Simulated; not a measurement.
# Mg3Zr: one candidate structure

Where does Mg3Zr go from the start given, Li3N type (P6/mmm, No. 191)?

Computed with an electronic-structure code (DFT PBE, scalar-relativistic, plane waves, PAW, unless a step's input says otherwise).

## (1) The system as given

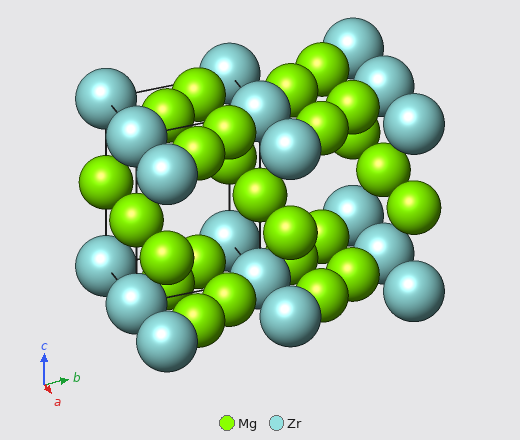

Start, viewed slightly off an axis; magnesium green, zirconium light teal. 2×2×1 cells are drawn. Atoms on the faces are drawn again on the opposite ones.

Coordinates:

```xyz
4
Lattice="4.6138 0.0000 0.0000 -2.3069 3.9957 0.0000 0.0000 0.0000 4.8694" Properties=species:S:1:pos:R:3 pbc="T T T"
Mg    0.0000    0.0000    2.4347
Mg    0.0000    2.6638    0.0000
Mg    2.3069    1.3319    0.0000
Zr    0.0000    0.0000    0.0000
```

## (2) Quick check of gap, pressure and forces

input.yaml

```yaml
crystal:
  lattice:
    - [4.6138492567, 0.0, 0.0]
    - [-2.3069246284, 3.9957106656, 0.0]
    - [0.0, 0.0, 4.8694391064]
  atoms:
    - { symbol: Mg, position: [0.0, 0.0, 0.5] }
    - { symbol: Mg, position: [0.3333333333, 0.6666666667, 0.0] }
    - { symbol: Mg, position: [0.6666666667, 0.3333333333, 0.0] }
    - { symbol: Zr, position: [0.0, 0.0, 0.0] }
basis:
  ecutwfc: 420
kpoints:
  mp_grid: { grid: [6, 6, 4] }
hamiltonian:
  xc: pbe
scf:
  occupations: { method: gaussian, width: 0.1 }
  lower_state_search: "off"
output:
  forces: true
  stress: true
  eigenvalues: true
```

Command:

```sh
> dft run input.yaml --threads 1 --pin off --max-ram 2560MiB --backend cpu --events-out ev --progress --plain --runs-dir out
```

Log (excerpt; [...] marks lines left out):

```text
[...]
SCF converged after 7 iterations
Free energy (F): -9949.051773 eV
[...]
E sigma→0 (E₀):  -9949.043827 eV
Entropy (-TS):   -0.015891 eV (-3.973 meV/atom)
Fermi energy:    7.125213 eV
[...]
--- Forces (eV/Å), atoms counted from 1 ---
  atom   1  Mg    -0.00000000     0.00000000     0.00000000
  atom   2  Mg    -0.00000000    -0.00000000     0.00000000
  atom   3  Mg     0.00000000     0.00000000     0.00000000
  atom   4  Zr    -0.00000000     0.00000000     0.00000000
[...]
--- Stress (GPa, compression-positive) ---
       21.944257      -0.000000       0.000000
        0.000000      21.944257       0.000000
        0.000000       0.000000      24.991107
  P = ⅓ Tr σ = 22.9599 GPa (229.599 kbar)
--- Band table (eV; the first three rows and the last of 21) ---
  k-point 0: bands = ["-68.4266", "-67.6689", "-67.6509", "-40.9536", "-35.3276", "-35.1296", "-35.1296", "-34.4786", "-34.4786", "-34.4001", "-34.4001", "-34.3930", "-34.3743", "-19.2938", "-19.1701", "-19.1701", "1.2279", "5.3274", "6.0942", "6.0942", "7.6729", "8.0230", "8.0230", [...]
[...]
```

It took 4 s on 1 thread of Arm Neoverse V1, shared host; peak memory 0.34 GiB.

The probe gives pressure 23.0 GPa, largest force 0.00 eV/Å, gap on this mesh none (metal). Stress or forces are large, so a loose relaxation on a coarse mesh comes first.

## (3) Rough relaxation on the coarse mesh

Edit input.yaml of step 2 so:

```diff
@@ -23 +23,6 @@
   eigenvalues: true
+relax:
+  adjacent_minimum: "off"
+  f_tol: 0.04
+  max_steps: 70
+  cell: { stress_tol: 0.4 }
```

Command:

```sh
> dft run input.yaml --threads 1 --pin off --max-ram 2560MiB --backend cpu --events-out ev --progress --plain --runs-dir out
```

Log:

```text
Warning: RAYON_NUM_THREADS=1 ignored (pool sized by the plan → 1); use --threads N
Engine: dft, aarch64-unknown-linux-gnu
Pseudopotentials: kind: paw
Pseudopotential: Mg, paw, valence charge 10, recommended cutoff 420 eV (normal), Mg.paw
Pseudopotential: Zr, paw, valence charge 12, recommended cutoff 420 eV (normal), Zr.paw
Functional definition: PBE
  parameter kappa = 0.804
  parameter beta = 0.06672455060314922
  exchange = pbe_x(kappa = kappa, mu = beta*pi^2/3)
  correlation = pbe_c(beta = beta)
Crystal: 4 atoms, lattice volume = 89.771 Å³
Basis set: ecut = 420 eV, 1739 PW (Γ), exchange–correlation on 64×64×72 points (8 copies of the dense FFT grid, shifted against one another)
Bands: 26, of which v1, the nominal top of the filled ones, is band 21 counted from 1 (20 counted from 0)
Symmetry: 24 space group operations
Space group: P6/mmm (ITA 191), of the structure as read, at distance tolerance 4.5e-5 Å
k-points: 21 of 144
Non-local potential: Mg, projectors of the file, l = 0: 3, l = 1: 2, l = 2: 1
Non-local potential: Zr, projectors of the file, l = 0: 3, l = 1: 2, l = 2: 2, l = 3: 2
PAW form: soft (Blöchl's): semilocal exchange-correlation on the pseudo side does not see the compensation charge
PAW one-centre angular grid: Mg, 110 points (default); XC on 64 Gauss nodes
PAW one-centre angular grid: Zr, 590 points (default); XC on 64 Gauss nodes
Initial density: superposition of atomic densities (neutral atoms: chi_scale 0, normalization atom), corrected by the library's trained network
Initial wavefunctions: pseudopotential atomic-orbital guess
Functional: x = pbe(κ = 0.804, μ = 0.2195149727645171), c = pbe(β = 0.06672455060314922)
SCF iter   1: F=—  HF=-9949.068221 eV  |F-HF|=—  |Δ(HF+E_count)|=         —  Δρ=8.30e-3  dr2=9.17e-2  ethr=1.77e-3  ⟨swp⟩=5.8  Hψ=2367  notcnv=0
preconditioner: auto → LDOS  [metal: Δε(μ)=0.064 eV  Ē_g=3.785 eV  σ=0.100 eV  W_gap=0.32  n_scr=20 (ndim 8)  ℏωp=12.4 eV  f_vac=0.025  D(μ)=2.65/eV (n_scr^D=20)  β→1.0]
SCF iter   2: F=—  HF=-9949.054002 eV  |F-HF|=—  |Δ(HF+E_count)|=   1.42e-2  Δρ=3.59e-3  dr2=1.11e-2  ethr=2.18e-4  ⟨swp⟩=2.0  Hψ=1016  notcnv=0  defer=8
preconditioner: auto → Kerker (q_TF=auto, 2.404 Å⁻¹)  [metal: Δε(μ)=0.037 eV  Ē_g=3.762 eV  σ=0.100 eV  W_gap=0.20  n_scr=20 (ndim 8)  ℏωp=12.4 eV  f_vac=0.004  D(μ)=3.51/eV (n_scr^D=22)  β→0.5]
SCF iter   3: F=—  HF=-9949.051681 eV  |F-HF|=—  |Δ(HF+E_count)|=   2.32e-3  Δρ=8.37e-4  dr2=1.28e-3  ethr=2.63e-5  ⟨swp⟩=2.0  Hψ=792  notcnv=0  defer=8
SCF iter   4: F=—  HF=-9949.051779 eV  |F-HF|=—  |Δ(HF+E_count)|=   9.85e-5  Δρ=2.70e-4  dr2=1.32e-4  ethr=3.06e-6  ⟨swp⟩=2.0  Hψ=638  notcnv=0  defer=8
SCF iter   5: F=—  HF=-9949.051795 eV  |F-HF|=—  |Δ(HF+E_count)|=   1.56e-5  Δρ=6.58e-5  dr2=4.34e-6  ethr=3.14e-7  ⟨swp⟩=2.0  Hψ=650  notcnv=0  defer=8
SCF iter   6: F=—  HF=-9949.051772 eV  |F-HF|=—  |Δ(HF+E_count)|=   2.27e-5  Δρ=2.13e-5  dr2=3.06e-7  ethr=1.03e-8  ⟨swp⟩=2.0  Hψ=955  notcnv=0  defer=8
SCF iter   7: F=-9949.051773 eV  HF=-9949.051773 eV  |F-HF|=2.50e-8  |Δ(HF+E_count)|=   1.86e-7  Δρ=5.81e-6  dr2=2.87e-8  ethr=2.38e-10  ⟨swp⟩=6.8  Hψ=2101  notcnv=0
SCF 1 converged in 7 iterations: F = -9949.051773 eV  dr2 = 2.87e-8
relax step   1: F+E_penalty+E_count = -9949.05177256 eV  Δ(F+E_penalty+E_count) = +0.000e0 eV  max|allowed force component| = 2.891e-17 eV/Å  Δτ_max = 0.0000 Å  P = +22.960 GPa  Ω = 89.771 Å³  (7 SCF iters, dr2 threshold 1.00e-7 eV, accepted)
Crystal: 4 atoms, lattice volume = 102.647 Å³
Basis set: ecut = 420 eV, 1961 PW (Γ), exchange–correlation on 64×64×72 points (8 copies of the dense FFT grid, shifted against one another)
Initial density: handed on by an earlier stage of this run
Initial wavefunctions: those handed on with the density
iter 1 solved again at ethr=5.88e-4 eV; its pass at ethr=3.10e-3 eV (dr2=2.47e-1 eV) is discarded
SCF iter   1: F=—  HF=-9950.527666 eV  |F-HF|=—  |Δ(HF+E_count)|=         —  Δρ=8.18e-3  dr2=2.46e-1  ethr=5.88e-4  ⟨swp⟩=1.0  Hψ=2885  notcnv=0
preconditioner: auto → LDOS  [metal: Δε(μ)=0.037 eV  Ē_g=3.520 eV  σ=0.100 eV  W_gap=0.20  n_scr=20 (ndim 8)  ℏωp=11.6 eV  f_vac=0.033  D(μ)=4.62/eV (n_scr^D=28)  β→1.0]
SCF iter   2: F=—  HF=-9950.469181 eV  |F-HF|=—  |Δ(HF+E_count)|=   5.85e-2  Δρ=4.81e-3  dr2=3.17e-2  ethr=5.86e-4  ⟨swp⟩=2.0  Hψ=750  notcnv=0
SCF iter   3: F=—  HF=-9950.473893 eV  |F-HF|=—  |Δ(HF+E_count)|=   4.71e-3  Δρ=2.68e-3  dr2=1.24e-2  ethr=7.54e-5  ⟨swp⟩=2.0  Hψ=741  notcnv=0
SCF iter   4: F=—  HF=-9950.471499 eV  |F-HF|=—  |Δ(HF+E_count)|=   2.39e-3  Δρ=1.10e-3  dr2=1.28e-3  ethr=2.96e-5  ⟨swp⟩=2.1  Hψ=664  notcnv=0
SCF iter   5: F=—  HF=-9950.471737 eV  |F-HF|=—  |Δ(HF+E_count)|=   2.37e-4  Δρ=3.52e-4  dr2=1.64e-4  ethr=3.04e-6  ⟨swp⟩=2.7  Hψ=898  notcnv=0
SCF iter   6: F=—  HF=-9950.471743 eV  |F-HF|=—  |Δ(HF+E_count)|=   5.84e-6  Δρ=1.20e-4  dr2=1.65e-5  ethr=3.90e-7  ⟨swp⟩=2.0  Hψ=843  notcnv=0
SCF iter   7: F=-9950.471738 eV  HF=-9950.471737 eV  |F-HF|=2.05e-7  |Δ(HF+E_count)|=   5.16e-6  Δρ=1.68e-5  dr2=2.20e-7  ethr=9.52e-10  ⟨swp⟩=4.1  Hψ=2853  notcnv=0
SCF 2 converged in 7 iterations: F = -9950.471738 eV  dr2 = 2.20e-7
relax step   2: F+E_penalty+E_count = -9950.47173760 eV  Δ(F+E_penalty+E_count) = -1.420e0 eV  max|allowed force component| = 1.156e-17 eV/Å  Δτ_max = 0.0000 Å  P = +13.085 GPa  Ω = 102.647 Å³  energy of the carried Pulay correction = -5.886e-4 eV  (7 SCF iters, dr2 threshold 4.00e-7 eV, accepted)
Crystal: 4 atoms, lattice volume = 113.908 Å³
Basis set: ecut = 420 eV, 2207 PW (Γ), exchange–correlation on 64×64×72 points (8 copies of the dense FFT grid, shifted against one another)
iter 1 solved again at ethr=3.06e-4 eV; its pass at ethr=3.10e-3 eV (dr2=1.29e-1 eV) is discarded
SCF iter   1: F=—  HF=-9951.243522 eV  |F-HF|=—  |Δ(HF+E_count)|=         —  Δρ=5.51e-3  dr2=1.28e-1  ethr=3.06e-4  ⟨swp⟩=1.4  Hψ=2819  notcnv=0
preconditioner: auto → LDOS  [metal: Δε(μ)=0.071 eV  Ē_g=3.317 eV  σ=0.100 eV  W_gap=0.35  n_scr=20 (ndim 8)  ℏωp=11.0 eV  f_vac=0.046  D(μ)=4.11/eV (n_scr^D=28)  β→1.0]
SCF iter   2: F=—  HF=-9951.214805 eV  |F-HF|=—  |Δ(HF+E_count)|=   2.87e-2  Δρ=2.57e-3  dr2=8.41e-3  ethr=3.04e-4  ⟨swp⟩=2.0  Hψ=731  notcnv=0
SCF iter   3: F=—  HF=-9951.217492 eV  |F-HF|=—  |Δ(HF+E_count)|=   2.69e-3  Δρ=1.29e-3  dr2=3.48e-3  ethr=2.00e-5  ⟨swp⟩=2.0  Hψ=720  notcnv=0
SCF iter   4: F=—  HF=-9951.216872 eV  |F-HF|=—  |Δ(HF+E_count)|=   6.20e-4  Δρ=5.25e-4  dr2=2.94e-4  ethr=8.30e-6  ⟨swp⟩=2.0  Hψ=645  notcnv=0
SCF iter   5: F=—  HF=-9951.217001 eV  |F-HF|=—  |Δ(HF+E_count)|=   1.29e-4  Δρ=1.13e-4  dr2=2.23e-5  ethr=7.00e-7  ⟨swp⟩=2.0  Hψ=828  notcnv=0  defer=1
SCF iter   6: F=—  HF=-9951.217003 eV  |F-HF|=—  |Δ(HF+E_count)|=   1.64e-6  Δρ=2.50e-5  dr2=6.70e-7  ethr=5.31e-8  ⟨swp⟩=2.0  Hψ=716  notcnv=0  defer=1
SCF iter   7: F=-9951.217003 eV  HF=-9951.217003 eV  |F-HF|=1.11e-8  |Δ(HF+E_count)|=   1.31e-7  Δρ=5.34e-6  dr2=2.34e-8  ethr=9.52e-10  ⟨swp⟩=6.5  Hψ=2378  notcnv=0
SCF 3 converged in 7 iterations: F = -9951.217003 eV  dr2 = 2.34e-8
relax step   3: F+E_penalty+E_count = -9951.21700264 eV  Δ(F+E_penalty+E_count) = -7.453e-1 eV  max|allowed force component| = 1.301e-17 eV/Å  Δτ_max = 0.0000 Å  P = +7.580 GPa  Ω = 113.908 Å³  energy of the carried Pulay correction = -1.044e-3 eV  (7 SCF iters, dr2 threshold 4.00e-7 eV, accepted)
[... 12 lines left out ...]
relax step   4: F+E_penalty+E_count = -9951.62576831 eV  Δ(F+E_penalty+E_count) = -4.088e-1 eV  max|allowed force component| = 1.330e-17 eV/Å  Δτ_max = 0.0000 Å  P = +3.622 GPa  Ω = 125.057 Å³  energy of the carried Pulay correction = -1.448e-3 eV  (6 SCF iters, dr2 threshold 4.00e-7 eV, accepted)
[... 11 lines left out ...]
relax step   5: F+E_penalty+E_count = -9951.79206430 eV  Δ(F+E_penalty+E_count) = -1.663e-1 eV  max|allowed force component| = 5.493e-18 eV/Å  Δτ_max = 0.0000 Å  P = +0.813 GPa  Ω = 135.872 Å³  energy of the carried Pulay correction = -1.804e-3 eV  (6 SCF iters, dr2 threshold 4.00e-7 eV, accepted)
[... 10 lines left out ...]
relax step   6: F+E_penalty+E_count = -9951.80296089 eV  Δ(F+E_penalty+E_count) = -1.090e-2 eV  max|allowed force component| = 2.082e-17 eV/Å  Δτ_max = 0.0000 Å  P = +0.605 GPa  Ω = 137.142 Å³  energy of the carried Pulay correction = -1.845e-3 eV  (5 SCF iters, dr2 threshold 4.00e-7 eV, accepted)
[... 10 lines left out ...]
relax step   7: F+E_penalty+E_count = -9951.80811451 eV  Δ(F+E_penalty+E_count) = -5.154e-3 eV  max|allowed force component| = 1.590e-17 eV/Å  Δτ_max = 0.0000 Å  P = +0.074 GPa  Ω = 139.422 Å³  energy of the carried Pulay correction = -1.915e-3 eV  (5 SCF iters, dr2 threshold 4.00e-7 eV, accepted)
[... 11 lines left out ...]
relax step   8: F+E_penalty+E_count = -9951.85559883 eV  Δ(F+E_penalty+E_count) = -4.748e-2 eV  max|allowed force component| = 1.821e-17 eV/Å  Δτ_max = 0.0000 Å  P = +0.628 GPa  Ω = 139.422 Å³  stress off target by 9.93e-1 GPa  SCF on the basis re-selected at this cell (its energy is not comparable with the rows above)  (6 SCF iters)
[... 11 lines left out ...]
relax step   9: F+E_penalty+E_count = -9951.86485491 eV  Δ(F+E_penalty+E_count) = -9.256e-3 eV  max|allowed force component| = 1.821e-17 eV/Å  Δτ_max = 0.0000 Å  P = +0.115 GPa  Ω = 142.650 Å³  energy of the carried Pulay correction = -8.506e-5 eV  (5 SCF iters, dr2 threshold 4.00e-7 eV, accepted)
Basis set: ecut = 420 eV, 2787 PW (Γ), exchange–correlation on 72×72×90 points (8 copies of the dense FFT grid, shifted against one another)
iter 1 solved again at ethr=8.26e-9 eV; its pass at ethr=3.10e-3 eV (dr2=3.47e-6 eV) is discarded
SCF iter   1: F=—  HF=-9951.864787 eV  |F-HF|=—  |Δ(HF+E_count)|=         —  Δρ=5.11e-5  dr2=1.76e-7  ethr=8.26e-9  ⟨swp⟩=4.0  Hψ=4170  notcnv=0
preconditioner: auto → LDOS  [metal: Δε(μ)=0.041 eV  Ē_g=2.915 eV  σ=0.100 eV  W_gap=0.23  n_scr=22 (ndim 8)  ℏωp=9.8 eV  f_vac=0.087  D(μ)=3.62/eV (n_scr^D=22)  β→1.0]
SCF iter   2: F=—  HF=-9951.864933 eV  |F-HF|=—  |Δ(HF+E_count)|=   1.46e-4  Δρ=2.59e-6  dr2=1.46e-8  ethr=4.19e-10  ⟨swp⟩=2.8  Hψ=1006  notcnv=0
SCF iter   3: F=-9951.864933 eV  HF=-9951.864933 eV  |F-HF|=8.51e-10  |Δ(HF+E_count)|=   5.06e-9  Δρ=8.22e-7  dr2=1.75e-9  ethr=6.10e-12  ⟨swp⟩=6.1  Hψ=2098  notcnv=0
SCF 10 converged in 3 iterations: F = -9951.864933 eV  dr2 = 1.75e-9
relax step  10: F+E_penalty+E_count = -9951.86493287 eV  Δ(F+E_penalty+E_count) = -7.796e-5 eV  max|allowed force component| = 1.966e-17 eV/Å  Δτ_max = 0.0000 Å  P = +0.114 GPa  Ω = 142.650 Å³  stress off target by 2.02e-1 GPa  SCF on the basis re-selected at this cell (its energy is not comparable with the rows above)  (3 SCF iters)
basis re-selected at this cell: Δ(F+E_penalty+E_count) = -7.796e-5 eV, ΔP = -0.001 GPa vs the last step (what re-selecting the basis moved, of the pressure what is left beyond the Pulay correction that the steps carried, after the strain that the cell walked since its last selection, with what the two solves' SCF thresholds leave and, on support functions, any second-order correction that the steps lacked; it is no measure of the basis error at this ecutwfc). The dense FFT grid was sized anew with the basis: this SCF ran on 36×36×45 points, the steps before it on 36×36×40, so part of this shift can come from that change (see relax.cell in the input reference). This SCF's stress stands 2.02e-1 GPa from its target on what of the cell is left free (relax.cell.stress_tol is 4.00e-1 GPa) and its largest allowed force component is 1.97e-17 eV/Å (relax.f_tol is 4.00e-2 eV/Å): within both
SCF converged after 3 iterations
Free energy (F): -9951.864933 eV
Harris-Foulkes:  -9951.864933 eV  (|F-HF|=8.51e-10)
Internal energy: -9951.846827 eV  (E = F + TS)
E sigma→0 (E₀):  -9951.855880 eV
Entropy (-TS):   -0.018106 eV (-4.527 meV/atom)
Fermi energy:    3.469471 eV
--- Per-component energies (eV) ---
  E_band       = -1344.640418
  E_kinetic    = 552.725837
  E_local      = -6871.789471  (includes V_loc(G=0)·N_el)
  E_nonlocal   = 370.587806
  E_hartree    = 2532.633610
  E_xc         = -242.394812
  E_vxc        = -294.903102  (∫ρ·V_xc dr)
  E_paw        = -3832.440781  (= ΣΔE_a)
  E_vpaw       = -166.530187  (= ΣTr[D̂ρ^β])
  E_aug_tail   = 0.000015  (compensation charges beyond the density's cutoff)
  E_ewald      = -2461.169030
  E_smearing   = -0.018106  (= −TS)
  E_closure    = 0.000000  (closes the sum)
  Σ components = -9951.864933   (vs F -9951.864933, Δ=0.00e0)
--- Forces (eV/Å), atoms counted from 1 ---
  atom   1  Mg     0.00000000     0.00000000     0.00000000
  atom   2  Mg     0.00000000     0.00000000     0.00000000
  atom   3  Mg    -0.00000000    -0.00000000     0.00000000
  atom   4  Zr     0.00000000     0.00000000     0.00000000
  max |Σ_I F_I| component: 5.26e-31 eV/Å
--- Stress (GPa, compression-positive) ---
        0.070109       0.000000       0.000000
        0.000000       0.070109       0.000000
        0.000000       0.000000       0.202265
  P = ⅓ Tr σ = 0.1142 GPa (1.142 kbar)
--- Band table (eV; the first three rows and the last of 21) ---
  k-point 0: bands = ["-72.5314", "-71.7777", "-71.7744", "-45.6089", "-39.3086", "-39.3086", "-39.2586", "-38.5552", "-38.5509", "-38.5320", "-38.5320", "-38.5106", "-38.5106", "-23.6588", "-23.6557", "-23.6557", "-1.4406", "1.7577", "2.7587", "2.7587", "3.3203", "4.3880", "4.3880", "5.9102", "5.9102", "6.2080"]
  k-point 1: bands = ["-72.5314", "-71.7777", "-71.7744", "-45.6089", "-39.3086", "-39.3086", "-39.2585", "-38.5552", "-38.5509", "-38.5320", "-38.5320", "-38.5106", "-38.5106", "-23.6596", "-23.6557", "-23.6557", "-1.2934", "1.3855", "2.7756", "2.7756", "3.2534", "4.2518", "4.2518", "6.2115", "6.2115", "7.0456"]
  k-point 2: bands = ["-72.5314", "-71.7777", "-71.7744", "-45.6089", "-39.3086", "-39.3086", "-39.2583", "-38.5552", "-38.5509", "-38.5320", "-38.5320", "-38.5106", "-38.5106", "-23.6603", "-23.6557", "-23.6557", "-1.1092", "0.9849", "2.7928", "2.7928", "3.2905", "4.1432", "4.1432", "6.5196", "6.5196", "7.0785"]
  k-point 20: bands = ["-72.5314", "-71.7760", "-71.7760", "-45.6090", "-39.3086", "-39.3086", "-39.2583", "-38.5530", "-38.5530", "-38.5341", "-38.5214", "-38.5214", "-38.5081", "-23.6601", "-23.6583", "-23.6583", "1.2763", "1.2763", "1.6571", "2.3563", "2.9348", "2.9348", "3.5715", "4.4872", "4.4872", "6.4604"]
--- Relaxed structure (8 steps of the walk, 8 accepted, 2 SCFs on fresh bases) ---
  F+E_penalty+E_count = -9951.86493287 eV   max|allowed force component| = 1.966e-17 eV/Å   (the final SCF, on the basis selected at the relaxed cell)
  cell:  # Å, volume = 142.6503 Å³
    - [5.225135908522497, 3.269207738911784e-11, 0.0]
    - [-2.612567954289561, 4.52510043499042, 0.0]
    - [0.0, 0.0, 6.0331897260110585]
  atoms:
    - { symbol: Mg, position: [2.559526240807668e-35, -2.3597884853771347e-35, 0.5] }
    - { symbol: Mg, position: [0.33333333333333337, 0.6666666666666666, 0.0] }
    - { symbol: Mg, position: [0.6666666666666667, 0.33333333333333337, 0.0] }
    - { symbol: Zr, position: [-1.4994048716733314e-34, 1.47110218343654e-34, 0.0] }
```

It took 38 s on 1 thread of Arm Neoverse V1, shared host; peak memory 0.4 GiB.

Relaxation path:

```
step  E - E(step 1) (eV/cell)  largest force component (eV/Å)  pressure (GPa)  volume (Å³)
   1                   0.0000                          0.0000           22.96        89.77
   2                  -1.4200                          0.0000           13.08       102.65
   3                  -2.1652                          0.0000            7.58       113.91
   4                  -2.5740                          0.0000            3.62       125.06
   5                  -2.7403                          0.0000            0.81       135.87
   6                  -2.7512                          0.0000            0.61       137.14
   7                  -2.7563                          0.0000            0.07       139.42
   8                  -2.8038                          0.0000            0.63       139.42
   9                  -2.8131                          0.0000            0.12       142.65
  10                  -2.8132                          0.0000            0.11       142.65
```

Step 1 is the start. Steps 8, 10 each repeat the geometry before them on a plane-wave basis chosen anew, so the energy can jump there without any move.

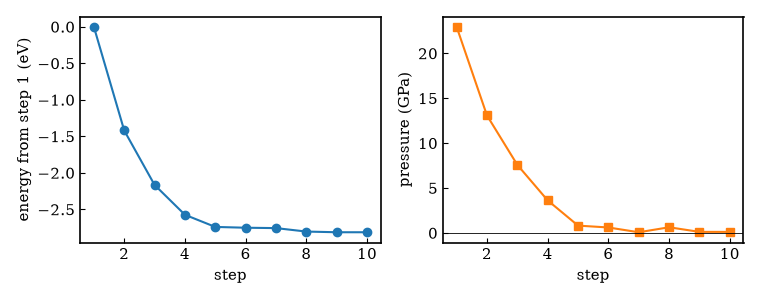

Energy and pressure along the relaxation.

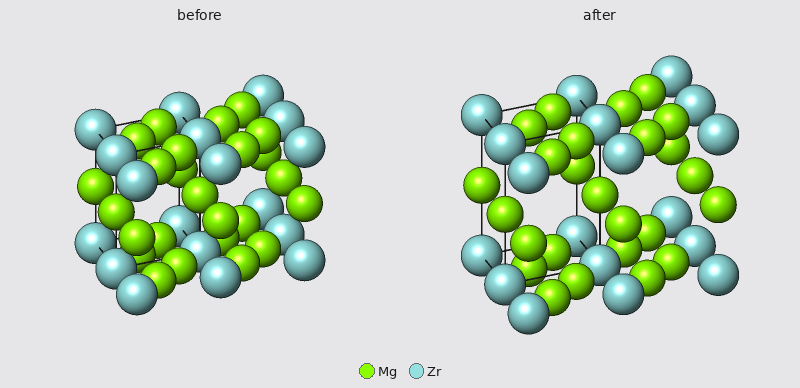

Before and after, at one scale.

|  | before | after | change |
| --- | --- | --- | --- |
| a (Å) | 4.614 | 5.225 | +13.2 % |
| b (Å) | 4.614 | 5.225 | +13.2 % |
| c (Å) | 4.869 | 6.033 | +23.9 % |
| volume (Å³/atom) | 22.44 | 35.66 | +58.9 % |
| shortest distance (Å) | 2.435 | 3.017 | +23.9 % |
| space group (0.01 Å) | P6/mmm | P6/mmm | same |

The run keeps the 24 symmetry operations of the start, so it could not have lowered the symmetry.

(Continued in part 2 of 2.)
